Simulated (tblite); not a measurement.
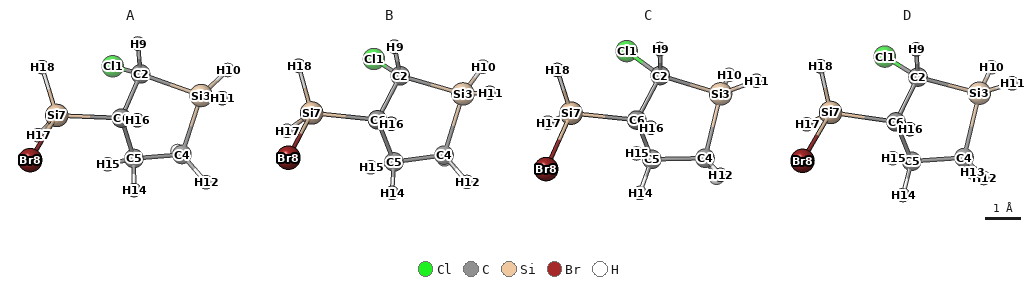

4 geometries from one relaxation of C₄H₁₀BrClSi₂, in shuffled order. The picture is a ball-and-stick view, seen at a tilt.

Level of theory: tblite 0.8.0, GFN2-xTB geometry optimisation, gas phase. 

### Put them in the order of the run, from the start to the converged end.

A, B, D, C. They are steps 0, 31, 45, 107, at +0.725 eV, +0.133 eV, +0.047 eV relative to the last. The atom that moves furthest after the best rigid fit is H13 (1.13 Å). Largest moves by element: H 1.13 Å, Cl 0.57 Å, Br 0.45 Å, C 0.36 Å, Si 0.30 Å. Some distances before and after: Cl1–Si7 3.143 → 3.058 Å, C2–Si3 1.863 → 1.925 Å, C5–C6 1.472 → 1.531 Å, C4–H13 1.138 → 1.088 Å. Bond angles that change, for instance: Si3–C4–H13 104.4° → 114.2°, Si3–C2–C6 96.3° → 105.7°, Cl1–C2–H9 113.2° → 104.9°. Among other motions, torsion angles change about Si3–C4 by about 45°, C4–C5 by about 45°, C2–Si3 by about 30°. After 107 geometry steps the energy has fallen by 0.725 eV. Cost: 1 s on 1 thread of Arm Neoverse V2, with other jobs on the host.
